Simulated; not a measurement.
# N on Mo(110): change of the work function

Aim: the work function of Mo(110) at several coverages of N (hollow site), and the dipole that each adsorbate carries.

Main program and level: unnamed code; plane-wave DFT, PBE, built-in PAW.

**1. The starting structure**

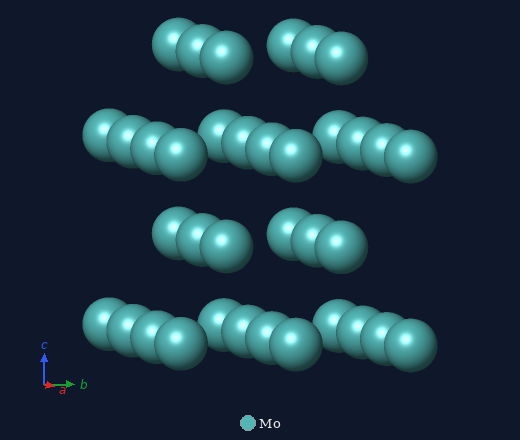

The cell as given, from the side, with the c axis up (molybdenum teal). 3×2×1 cells are drawn. Some periodic images of atoms are drawn too.

The cell holds 4 atoms: 4 Mo. Cell: a = 2.728 Å, b = 2.728 Å, c = 24.682 Å, α = 90.0°, β = 90.0°, γ = 70.5°. Vacuum lies along c.

**2. The clean slab**

The bare slab comes first, as the zero from which every change is counted. The two lowest layers are held at bulk places and the upper ones relax. The dipole correction removes the false field that a one-sided slab makes across the periodic vacuum, so each face gets a flat vacuum level of its own.

input.yaml reads:

```yaml
crystal:
  lattice:
    - [2.2273863607, -1.575, 0.0]
    - [2.2273863607, 1.575, 0.0]
    - [0.0, 0.0, 24.6821590822]
  atoms:
    - { symbol: Mo, position: [0.0, 0.0, 0.3646358477] }
    - { symbol: Mo, position: [0.5, 0.5, 0.4548786159] }
    - { symbol: Mo, position: [0.0, 0.0, 0.5451213841] }
    - { symbol: Mo, position: [0.5, 0.5, 0.6353641523] }
kpoints:
  mp_grid: { grid: [12, 12, 1] }
hamiltonian:
  xc: pbe
scf:
  occupations: { method: fermi_dirac, width: 0.1 }
  convergence: { dr2_threshold: 1.0e-08 }
efield:
  axis: 3
  dipole_correction: true
  ramp_position: 0.97
  ramp_width: 0.06
relax:
  f_tol: 0.02
  max_steps: 60
  constraints: [{ sites: [0, 1] }]
output:
  write_potential: true
  write_density: true
  volumetric_format: npy
```

Command:

```console
$ dft run input.yaml --threads 4 --pin off --max-ram 6144MiB --backend cpu --events-out ev --progress --plain --runs-dir out
```

Numbers of over 12 decimals in the logs are rounded to 6 here.

Output:

```text
Engine: dft, x86_64-unknown-linux-gnu
Pseudopotentials: kind: paw
Pseudopotential: Mo, paw, valence charge 14, recommended cutoff 420 eV (normal), Mo.paw
Functional definition: PBE
  parameter kappa = 0.804
  parameter beta = 0.066725
  exchange = pbe_x(kappa = kappa, mu = beta*pi^2/3)
  correlation = pbe_c(beta = beta)
Crystal: 4 atoms, lattice volume = 173.177 Å³
Basis set: ecut = 420 eV, 3445 PW (Γ), exchange–correlation on 40×40×360 points (8 copies of the dense FFT grid, shifted against one another)
Bands: 34, of which v1, the nominal top of the filled ones, is band 28 counted from 1 (27 counted from 0)
Symmetry: 4 space group operations
k-points: 43 of 144
Non-local potential: Mo, projectors of the file, l = 0: 3, l = 1: 2, l = 2: 2, l = 3: 1
PAW form: soft (Blöchl's): semilocal exchange-correlation on the pseudo side does not see the compensation charge
PAW one-centre angular grid: Mo, 590 points (default); XC on 64 Gauss nodes
Initial density: superposition of atomic densities (neutral atoms: chi_scale 0, normalization atom), corrected by the library's trained network
Initial wavefunctions: pseudopotential atomic-orbital guess
Functional: x = pbe(κ = 0.804, μ = 0.219515), c = pbe(β = 0.066725)
SCF iter   1: F=—  HF=-19821.647127 eV  |F-HF|=—  |Δ(HF+E_count)|=         —  Δρ=3.78e-3  dr2=1.40e-1  ethr=1.77e-3  p=0.000 e·Å  D=1.43e-13 V/Å  ΔV_dip=-0.00 eV  dr2_dipole=1.17e-6  V_vac-E_F(+/−)=4.86/4.86 eV  ⟨swp⟩=8.9  Hψ=15645  notcnv=0  defer=5
efield: sawtooth ramp at fractional position 0.9700 (set: `efield.ramp_position`, or a place that a band, a saddle search or an elastic batch's reference lends), width 0.0600; the density the first Hamiltonian is built on has a dipole p = 0.000 e·Å; the dipole correction subtracts the counter field D = 1.43e-13 V/Å, which shifts the + side's vacuum level by -0.00 eV against the − side's; the planar-averaged density in the ramp window peaks in size at 1.4e-5 e/Å³
automatic band count: the SCF goes on with 40 bands, as 34 were too few: the levels above may hold too much charge
preconditioner: auto → LDOS  [metal: Δε(μ)=0.026 eV  Ē_g=5.170 eV  σ=0.100 eV  W_gap=0.07  n_scr=16 (ndim 8)  ℏωp=13.8 eV  f_vac=0.563  D(μ)=3.57/eV (n_scr^D=14)  β→1.0]
SCF iter   2: F=—  HF=-19821.643447 eV  |F-HF|=—  |Δ(HF+E_count)|=   3.68e-3  Δρ=1.93e-3  dr2=1.96e-2  ethr=2.50e-4  p=0.000 e·Å  D=4.94e-6 V/Å  ΔV_dip=-0.00 eV  dr2_dipole=1.04e-6  V_vac-E_F(+/−)=4.70/4.70 eV  ⟨swp⟩=2.1  Hψ=2763  notcnv=0  defer=21
SCF iter   3: F=—  HF=-19821.641434 eV  |F-HF|=—  |Δ(HF+E_count)|=   2.01e-3  Δρ=5.02e-4  dr2=1.45e-3  ethr=3.50e-5  p=0.000 e·Å  D=3.71e-6 V/Å  ΔV_dip=-0.00 eV  dr2_dipole=1.26e-7  V_vac-E_F(+/−)=4.72/4.72 eV  ⟨swp⟩=2.2  Hψ=2388  notcnv=0  defer=21
SCF iter   4: F=—  HF=-19821.641194 eV  |F-HF|=—  |Δ(HF+E_count)|=   2.40e-4  Δρ=1.36e-4  dr2=7.48e-5  ethr=2.60e-6  p=0.000 e·Å  D=1.74e-6 V/Å  ΔV_dip=-0.00 eV  dr2_dipole=3.27e-8  V_vac-E_F(+/−)=4.71/4.71 eV  ⟨swp⟩=3.0  Hψ=2598  notcnv=0  defer=21
SCF iter   5: F=—  HF=-19821.641217 eV  |F-HF|=—  |Δ(HF+E_count)|=   2.27e-5  Δρ=3.96e-5  dr2=6.14e-6  ethr=1.34e-7  p=0.000 e·Å  D=1.83e-7 V/Å  ΔV_dip=-0.00 eV  dr2_dipole=7.80e-10  V_vac-E_F(+/−)=4.70/4.70 eV  ⟨swp⟩=2.6  Hψ=2473  notcnv=0  defer=21
SCF iter   6: F=—  HF=-19821.641292 eV  |F-HF|=—  |Δ(HF+E_count)|=   7.51e-5  Δρ=1.55e-5  dr2=8.69e-7  ethr=1.10e-8  p=-0.000 e·Å  D=-9.96e-8 V/Å  ΔV_dip=0.00 eV  dr2_dipole=2.13e-12  V_vac-E_F(+/−)=4.70/4.70 eV  ⟨swp⟩=2.1  Hψ=2413  notcnv=0  defer=21
SCF iter   7: F=—  HF=-19821.641293 eV  |F-HF|=—  |Δ(HF+E_count)|=   4.78e-7  Δρ=4.02e-6  dr2=7.38e-8  ethr=1.55e-9  p=-0.000 e·Å  D=-1.29e-7 V/Å  ΔV_dip=0.00 eV  dr2_dipole=4.22e-11  V_vac-E_F(+/−)=4.69/4.69 eV  ⟨swp⟩=2.1  Hψ=2303  notcnv=0  defer=21
SCF iter   8: F=-19821.641293 eV  HF=-19821.641293 eV  |F-HF|=4.21e-9  |Δ(HF+E_count)|=   8.39e-8  Δρ=1.47e-6  dr2=6.63e-9  ethr=1.79e-11  p=-0.000 e·Å  D=-2.46e-8 V/Å  ΔV_dip=0.00 eV  dr2_dipole=1.27e-12  V_vac-E_F(+/−)=4.69/4.69 eV  ⟨swp⟩=10.7  Hψ=11450  notcnv=0
SCF 1 converged in 8 iterations: F = -19821.641293 eV  dr2 = 6.63e-9
  greatest PAW one-centre occupation: 0.998 electrons in one spin orbital (limit 2), on the Mo atom at site 0 (counted from 0), in its partial waves of l = 0
relax step   1: F+E_penalty+E_count = -19821.64129266 eV  Δ(F+E_penalty+E_count) = +0.000e0 eV  max|allowed force component| = 6.071e-1 eV/Å  Δτ_max = 0.0000 Å  (8 SCF iters, accepted)
Bands: 40, of which v1, the nominal top of the filled ones, is band 28 counted from 1 (27 counted from 0)
Initial density: handed on by an earlier stage of this run
Initial wavefunctions: those handed on with the density
iter 1 solved again at ethr=6.81e-4 eV; its pass at ethr=3.10e-3 eV (dr2=3.81e-1 eV) is discarded
SCF iter   1: F=—  HF=-19821.655306 eV  |F-HF|=—  |Δ(HF+E_count)|=         —  Δρ=9.01e-3  dr2=3.79e-1  ethr=6.81e-4  p=0.000 e·Å  D=7.11e-7 V/Å  ΔV_dip=-0.00 eV  dr2_dipole=2.16e-3  V_vac-E_F(+/−)=4.71/4.71 eV  ⟨swp⟩=1.6  Hψ=6582  notcnv=0  defer=26
efield: sawtooth ramp at fractional position 0.9700 (set: `efield.ramp_position`, or a place that a band, a saddle search or an elastic batch's reference lends), width 0.0600; the density the first Hamiltonian is built on has a dipole p = 0.000 e·Å; the dipole correction subtracts the counter field D = 7.11e-7 V/Å, which shifts the + side's vacuum level by -0.00 eV against the − side's; the planar-averaged density in the ramp window peaks in size at 3.6e-6 e/Å³
preconditioner: auto → LDOS  [metal: Δε(μ)=0.032 eV  Ē_g=5.280 eV  σ=0.100 eV  W_gap=0.08  n_scr=16 (ndim 8)  ℏωp=13.8 eV  f_vac=0.569  D(μ)=3.64/eV (n_scr^D=14)  β→1.0]
SCF iter   2: F=—  HF=-19821.637648 eV  |F-HF|=—  |Δ(HF+E_count)|=   1.77e-2  Δρ=4.01e-3  dr2=1.08e-1  ethr=6.78e-4  p=0.007 e·Å  D=7.44e-3 V/Å  ΔV_dip=-0.18 eV  dr2_dipole=1.22e-3  V_vac-E_F(+/−)=4.51/4.69 eV  ⟨swp⟩=2.3  Hψ=2710  notcnv=0  defer=26
SCF iter   3: F=—  HF=-19821.629268 eV  |F-HF|=—  |Δ(HF+E_count)|=   8.38e-3  Δρ=1.79e-3  dr2=1.82e-2  ethr=1.92e-4  p=0.006 e·Å  D=6.37e-3 V/Å  ΔV_dip=-0.16 eV  dr2_dipole=2.87e-4  V_vac-E_F(+/−)=4.55/4.71 eV  ⟨swp⟩=2.4  Hψ=3010  notcnv=0  defer=26
SCF iter   4: F=—  HF=-19821.625515 eV  |F-HF|=—  |Δ(HF+E_count)|=   3.75e-3  Δρ=4.20e-4  dr2=7.00e-4  ethr=3.26e-5  p=0.007 e·Å  D=7.29e-3 V/Å  ΔV_dip=-0.18 eV  dr2_dipole=1.75e-5  V_vac-E_F(+/−)=4.52/4.70 eV  ⟨swp⟩=3.0  Hψ=2790  notcnv=0  defer=26
[...]
SCF iter   2: F=—  HF=-19821.665863 eV  |F-HF|=—  |Δ(HF+E_count)|=   3.94e-3  Δρ=2.32e-3  dr2=4.41e-2  ethr=1.98e-4  p=0.006 e·Å  D=6.20e-3 V/Å  ΔV_dip=-0.15 eV  dr2_dipole=3.08e-3  V_vac-E_F(+/−)=4.55/4.71 eV  ⟨swp⟩=2.0  Hψ=2819  notcnv=0  defer=26
SCF iter   3: F=—  HF=-19821.662930 eV  |F-HF|=—  |Δ(HF+E_count)|=   2.93e-3  Δρ=8.29e-4  dr2=4.40e-3  ethr=7.87e-5  p=0.006 e·Å  D=6.03e-3 V/Å  ΔV_dip=-0.15 eV  dr2_dipole=6.38e-4  V_vac-E_F(+/−)=4.55/4.70 eV  ⟨swp⟩=2.0  Hψ=2289  notcnv=0  defer=26
SCF iter   4: F=—  HF=-19821.662280 eV  |F-HF|=—  |Δ(HF+E_count)|=   6.50e-4  Δρ=2.74e-4  dr2=4.17e-4  ethr=7.86e-6  p=0.005 e·Å  D=5.32e-3 V/Å  ΔV_dip=-0.13 eV  dr2_dipole=6.02e-5  V_vac-E_F(+/−)=4.57/4.70 eV  ⟨swp⟩=3.5  Hψ=3103  notcnv=0  defer=26
SCF iter   5: F=—  HF=-19821.662246 eV  |F-HF|=—  |Δ(HF+E_count)|=   3.41e-5  Δρ=7.82e-5  dr2=1.95e-5  ethr=7.44e-7  p=0.005 e·Å  D=5.03e-3 V/Å  ΔV_dip=-0.12 eV  dr2_dipole=1.52e-6  V_vac-E_F(+/−)=4.57/4.70 eV  ⟨swp⟩=2.5  Hψ=2528  notcnv=0  defer=26
SCF iter   6: F=—  HF=-19821.662254 eV  |F-HF|=—  |Δ(HF+E_count)|=   8.25e-6  Δρ=2.97e-5  dr2=1.84e-6  ethr=3.48e-8  p=0.005 e·Å  D=4.92e-3 V/Å  ΔV_dip=-0.12 eV  dr2_dipole=5.94e-9  V_vac-E_F(+/−)=4.57/4.70 eV  ⟨swp⟩=2.1  Hψ=2353  notcnv=0  defer=26
SCF iter   7: F=—  HF=-19821.662328 eV  |F-HF|=—  |Δ(HF+E_count)|=   7.36e-5  Δρ=1.27e-5  dr2=5.22e-7  ethr=3.28e-9  p=0.005 e·Å  D=4.84e-3 V/Å  ΔV_dip=-0.12 eV  dr2_dipole=2.75e-8  V_vac-E_F(+/−)=4.58/4.70 eV  ⟨swp⟩=2.2  Hψ=2457  notcnv=0  defer=26
SCF iter   8: F=—  HF=-19821.662328 eV  |F-HF|=—  |Δ(HF+E_count)|=   8.18e-8  Δρ=2.77e-6  dr2=3.20e-8  ethr=9.32e-10  p=0.005 e·Å  D=4.83e-3 V/Å  ΔV_dip=-0.12 eV  dr2_dipole=1.58e-9  V_vac-E_F(+/−)=4.58/4.70 eV  ⟨swp⟩=2.8  Hψ=3060  notcnv=0  defer=26
SCF iter   9: F=-19821.662328 eV  HF=-19821.662328 eV  |F-HF|=6.66e-9  |Δ(HF+E_count)|=   1.91e-8  Δρ=8.01e-7  dr2=1.26e-9  ethr=1.79e-11  p=0.005 e·Å  D=4.82e-3 V/Å  ΔV_dip=-0.12 eV  dr2_dipole=1.60e-13  V_vac-E_F(+/−)=4.58/4.70 eV  ⟨swp⟩=10.0  Hψ=11125  notcnv=0
SCF 3 converged in 9 iterations: F = -19821.662328 eV  dr2 = 1.26e-9
relax step   3: F+E_penalty+E_count = -19821.66232783 eV  Δ(F+E_penalty+E_count) = -2.104e-2 eV  max|allowed force component| = 1.718e-1 eV/Å  Δτ_max = 0.0695 Å  (9 SCF iters, accepted)
SCF iter   1: F=—  HF=-19821.663908 eV  |F-HF|=—  |Δ(HF+E_count)|=         —  Δρ=8.39e-4  dr2=3.50e-3  ethr=6.23e-5  p=0.005 e·Å  D=4.82e-3 V/Å  ΔV_dip=-0.12 eV  dr2_dipole=1.17e-4  V_vac-E_F(+/−)=4.57/4.69 eV  ⟨swp⟩=2.4  Hψ=3395  notcnv=0  defer=26
efield: sawtooth ramp at fractional position 0.9700 (set: `efield.ramp_position`, or a place that a band, a saddle search or an elastic batch's reference lends), width 0.0600; the density the first Hamiltonian is built on has a dipole p = 0.005 e·Å; the dipole correction subtracts the counter field D = 4.82e-3 V/Å, which shifts the + side's vacuum level by -0.12 eV against the − side's; the planar-averaged density in the ramp window peaks in size at 4.2e-6 e/Å³
preconditioner: auto → LDOS  [metal: Δε(μ)=0.010 eV  Ē_g=5.198 eV  σ=0.100 eV  W_gap=0.02  n_scr=16 (ndim 8)  ℏωp=13.8 eV  f_vac=0.567  D(μ)=3.47/eV (n_scr^D=14)  β→1.0]
SCF iter   2: F=—  HF=-19821.663780 eV  |F-HF|=—  |Δ(HF+E_count)|=   1.28e-4  Δρ=4.26e-4  dr2=1.37e-3  ethr=6.24e-6  p=0.004 e·Å  D=4.06e-3 V/Å  ΔV_dip=-0.10 eV  dr2_dipole=2.10e-5  V_vac-E_F(+/−)=4.60/4.70 eV  ⟨swp⟩=2.0  Hψ=2569  notcnv=0  defer=26
SCF iter   3: F=—  HF=-19821.663681 eV  |F-HF|=—  |Δ(HF+E_count)|=   9.95e-5  Δρ=1.70e-4  dr2=1.67e-4  ethr=2.44e-6  p=0.004 e·Å  D=4.18e-3 V/Å  ΔV_dip=-0.10 eV  dr2_dipole=3.14e-6  V_vac-E_F(+/−)=4.59/4.69 eV  ⟨swp⟩=2.0  Hψ=2242  notcnv=0  defer=26
SCF iter   4: F=—  HF=-19821.663649 eV  |F-HF|=—  |Δ(HF+E_count)|=   3.19e-5  Δρ=4.02e-5  dr2=5.53e-6  ethr=2.98e-7  p=0.004 e·Å  D=4.07e-3 V/Å  ΔV_dip=-0.10 eV  dr2_dipole=5.62e-7  V_vac-E_F(+/−)=4.60/4.70 eV  ⟨swp⟩=3.4  Hψ=3040  notcnv=0  defer=26
SCF iter   5: F=—  HF=-19821.663725 eV  |F-HF|=—  |Δ(HF+E_count)|=   7.59e-5  Δρ=1.24e-5  dr2=5.72e-7  ethr=9.88e-9  p=0.004 e·Å  D=3.99e-3 V/Å  ΔV_dip=-0.10 eV  dr2_dipole=4.18e-8  V_vac-E_F(+/−)=4.60/4.70 eV  ⟨swp⟩=2.7  Hψ=2653  notcnv=0  defer=26
SCF iter   6: F=—  HF=-19821.663725 eV  |F-HF|=—  |Δ(HF+E_count)|=   2.09e-7  Δρ=3.79e-6  dr2=5.84e-8  ethr=1.02e-9  p=0.004 e·Å  D=3.95e-3 V/Å  ΔV_dip=-0.10 eV  dr2_dipole=2.26e-9  V_vac-E_F(+/−)=4.60/4.70 eV  ⟨swp⟩=2.3  Hψ=2344  notcnv=0  defer=26
SCF iter   7: F=-19821.663725 eV  HF=-19821.663725 eV  |F-HF|=3.88e-9  |Δ(HF+E_count)|=   3.94e-8  Δρ=1.57e-6  dr2=8.52e-9  ethr=1.79e-11  p=0.004 e·Å  D=3.94e-3 V/Å  ΔV_dip=-0.10 eV  dr2_dipole=2.52e-10  V_vac-E_F(+/−)=4.60/4.70 eV  ⟨swp⟩=10.8  Hψ=11535  notcnv=0
SCF 4 converged in 7 iterations: F = -19821.663725 eV  dr2 = 8.52e-9
relax step   4: F+E_penalty+E_count = -19821.66372504 eV  Δ(F+E_penalty+E_count) = -1.397e-3 eV  max|allowed force component| = 6.159e-3 eV/Å  Δτ_max = 0.0105 Å  (7 SCF iters, accepted)
NSCF: frozen V_eff on 43 k-points
the band table was solved once a step of the walk had ended and its energy, with any forces and stress, was formed, with the checks that follow a solve (8332 applications of the Hamiltonian). They found nothing against the state; the energy, forces and stress were not computed again (output.eigenvalues in the input reference)
SCF converged after 7 iterations
Free energy (F): -19821.663725 eV
Harris-Foulkes:  -19821.663725 eV  (|F-HF|=3.88e-9)
Internal energy: -19821.546906 eV  (E = F + TS)
E sigma→0 (E₀):  -19821.605316 eV
Entropy (-TS):   -0.116819 eV (-29.205 meV/atom)
Fermi energy:    4.749028 eV
Dipole field:    D = 0.003959 V/Å  (p = 0.003789 e·Å, saw-weighted, corrected)
Work function:   Φ+ = 4.5981 eV   Φ− = 4.6959 eV
Levels:          The Fermi level and band energies are counted from a zero that moves with the ramp; work functions are not
--- Per-component energies (eV) ---
  E_band       = -1128.803107
  E_kinetic    = 1758.636083
  E_local      = -73076.344857  (includes V_loc(G=0)·N_el)
  E_nonlocal   = 573.008631
  E_hartree    = 35551.714946
  E_xc         = -730.509319
  E_vxc        = -911.323819  (∫ρ·V_xc dr)
  E_paw        = -12805.328645  (= ΣΔE_a)
  E_vpaw       = -576.218631  (= ΣTr[D̂ρ^β])
  E_aug_tail   = 0.000170  (compensation charges beyond the density's cutoff)
  E_efield     = 0.000007  (sawtooth field / dipole correction)
  E_vefield    = 0.002053  (∫n·V_field dr)
  E_ewald      = 28907.276077
  E_smearing   = -0.116819  (= −TS)
  E_closure    = 0.000000  (closes the sum)
  Σ components = -19821.663725   (vs F -19821.663725, Δ=0.00e0)
--- Forces (eV/Å), atoms counted from 1 ---
  atom   1  Mo     0.00000000     0.00000000     0.48968387
  atom   2  Mo     0.00000000    -0.00000000    -0.48732705
  atom   3  Mo     0.00000000    -0.00000000    -0.00615933
  atom   4  Mo     0.00000000     0.00000000     0.00374754
  max |Σ_I F_I| component: 5.50e-5 eV/Å
--- Band table (eV; the first three rows and the last of 43) ---
  k-point 0: bands = [... 24 lower, 3.2679, 3.3587, 3.5222, 3.7666, 4.8655, 5.1015, 5.8499, 5.9160, ... 8 higher]
  k-point 1: bands = [... 24 lower, 3.1262, 3.2374, 3.5562, 3.9741, 4.5550, 5.1890, 5.4643, 5.7715, ... 8 higher]
  k-point 2: bands = [... 24 lower, 2.9540, 3.0742, 3.7021, 3.9784, 4.4501, 4.6794, 5.6510, 5.7078, ... 8 higher]
  k-point 42: bands = [... 24 lower, 3.2412, 5.2680, 5.2859, 5.5507, 5.7353, 6.1980, 7.4154, 7.7054, ... 8 higher]
--- Relaxed structure (4 steps of the walk, 3 accepted, 0 SCFs on fresh bases) ---
  F+E_penalty+E_count = -19821.66372504 eV   max|allowed force component| = 6.159e-3 eV/Å
  atoms:
    - { symbol: Mo, position: [0.0, 0.0, 0.364636] }
    - { symbol: Mo, position: [0.500000, 0.500000, 0.454879] }
    - { symbol: Mo, position: [-3.918100923963264e-19, 3.918100923963264e-19, 0.546022] }
    - { symbol: Mo, position: [0.500000, 0.500000, 0.632974] }
```

Run time: 20 s. Hardware: 4 threads of Intel Xeon Platinum 8259CL at 2.50GHz (Skylake/Cascade Lake), shared host; peak memory 0.66 GiB.

The steps of the relaxation:

| step | energy less that of the first step (eV) | largest force component (eV/Å) |
| --- | --- | --- |
| 1 | 0.0000 | 0.6071 |
| 2 | 0.0156 | 0.8030 |
| 3 | -0.0210 | 0.1718 |
| 4 | -0.0224 | 0.0062 |

Relaxation step 2 was tried and not accepted.

Forces are held to the 4 operations that the run works with; a distortion that breaks them can't arise in this run.

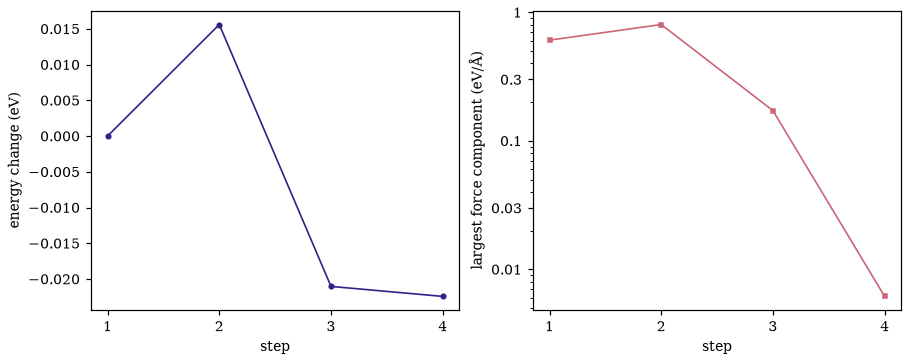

Energy and largest force along the relaxation.

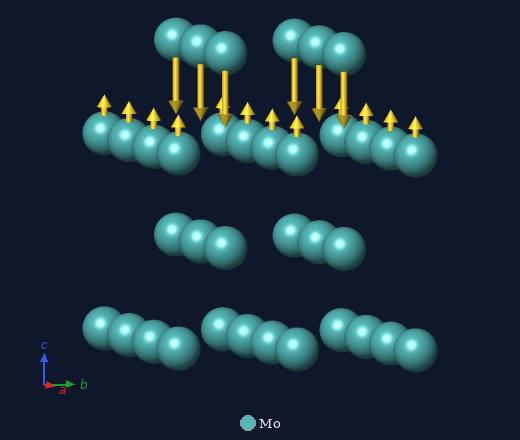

Displacements in the relaxation, exaggerated; the longest in the cell stands for 0.06 Å. 3×2×1 cells are drawn. Some periodic images of atoms are drawn too.

The atoms that moved most (Å):

| atom | dx | dy | dz | length |
| --- | --- | --- | --- | --- |
| Mo4 | 0.000 | 0.000 | -0.059 | 0.059 |
| Mo3 | 0.000 | 0.000 | 0.022 | 0.022 |

Final coordinates:

```cif
data_structure
_symmetry_space_group_name_H-M 'P 1'
_symmetry_Int_Tables_number 1
_cell_length_a 2.7280
_cell_length_b 2.7280
_cell_length_c 24.6822
_cell_angle_alpha 90.000
_cell_angle_beta 90.000
_cell_angle_gamma 70.529
_cell_volume 173.18
loop_
_atom_site_label
_atom_site_type_symbol
_atom_site_fract_x
_atom_site_fract_y
_atom_site_fract_z
_atom_site_occupancy
Mo1 Mo 0.00000 0.00000 0.36464 1
Mo2 Mo 0.50000 0.50000 0.45488 1
Mo3 Mo 0.00000 0.00000 0.54602 1
Mo4 Mo 0.50000 0.50000 0.63297 1
```

Numbers from this step:

```
energy at zero smearing        : -19821.6053 eV
work function, upper face      : 4.598 eV
work function, lower face      : 4.696 eV
dipole along the normal        : 0.003789 e·Å
step between the vacuum levels : -0.09771 eV
```

Running mean over 2.227 Å of the planar mean; the ramp of the sawtooth is left out. Table of electron's electrostatic potential energy less the Fermi level by z:

| z (Å) | electron's electrostatic potential energy less the Fermi level (eV) |
| --- | --- |
| 4 | 4.69 |
| 5 | 4.68 |
| 6 | 4.55 |
| 7 | 3.21 |
| 8 | -5.98 |
| 9 | -12.4 |
| 10 | -12.7 |
| 11 | -12.9 |
| 12 | -12.7 |
| 13 | -12.8 |
| 14 | -13.4 |
| 15 | -13.3 |
| 16 | -11.5 |
| 17 | -1.49 |
| 18 | 3.99 |
| 19 | 4.54 |
| 20 | 4.59 |
| 21 | 4.60 |

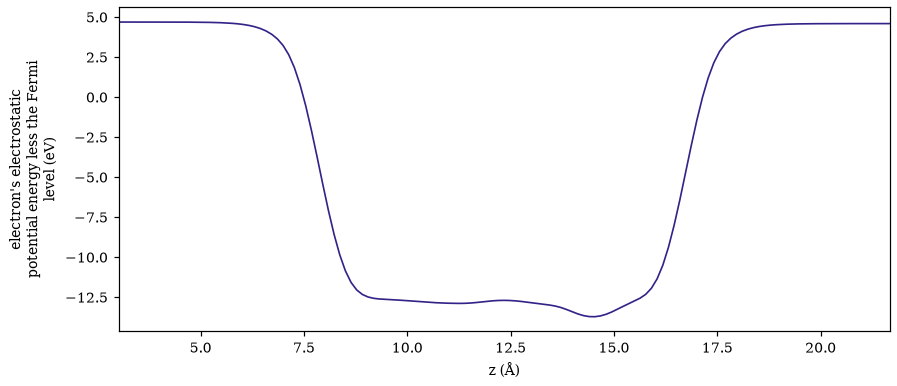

Electron's electrostatic potential energy less the Fermi level, plotted against z.

The relaxation took 4 steps and lowered the energy by 0.022 eV; the largest force on the free atoms ends at 0.0062 eV/Å.

The work function of the upper face is 4.60 eV.

(Part 1 of 3 ends here.)

[Logs are printed without paths, hosts, clocks, repeated set-up lines and the standing remarks that a program may print on its own settings, such as how far it seeks lower states.]

[Hosts, paths, dates, database ids (printed as entryN), source tags and the programs' standing remarks are cut or masked in the printed files.]

[Maps of the electrostatic potential energy from the program leave out the sawtooth potential of an applied field or a dipole correction, so their vacuum need not be flat; planar profiles and work functions include it.]
